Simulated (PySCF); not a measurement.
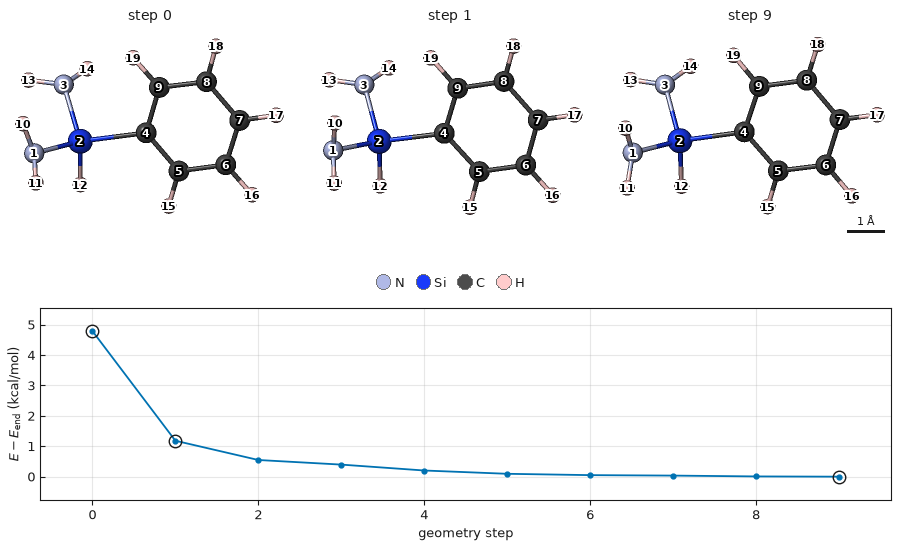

Frames of a relaxation of C6H10N2Si, marked on the history of the run. The picture is a ball-and-stick view, seen at a tilt.

The start comes from GFN2-xTB. Its atoms were then displaced at random by about 0.01 Å.

These are results of PBE0-D3(BJ)/def2-SVP geometry optimisation, gas phase (PySCF 2.14.0, density-fitted response routines), not measurements. 

Describe the path.

After 9 geometry steps the energy has fallen by 4.79 kcal/mol. The atom that moves furthest after the best rigid fit is H11 (0.36 Å). By element the largest moves are H 0.36 Å, C 0.06 Å, Si 0.05 Å, N 0.04 Å. Near-neighbour distances that change, for instance: Si2–C4 1.927 → 1.882 Å, C4–C5 1.363 → 1.402 Å, Si2–H12 1.463 → 1.502 Å, N1–H11 0.977 → 1.013 Å. Among the angles between lasting bonds that change: Si2–N1–H10 115.9° → 119.5°, Si2–N3–H14 117.7° → 119.8°, C5–C4–C9 120.1° → 118.0°. Among other motions, torsion angles change about N1–Si2 by about 20°. The run took 4.7 min on 1 thread of Arm Neoverse N1, with other jobs on the host. From step 0 to 1: H10 moves most (0.36 Å), energy −3.61 kcal/mol. From step 1 to 9: H11 moves most (0.32 Å), energy −1.18 kcal/mol.
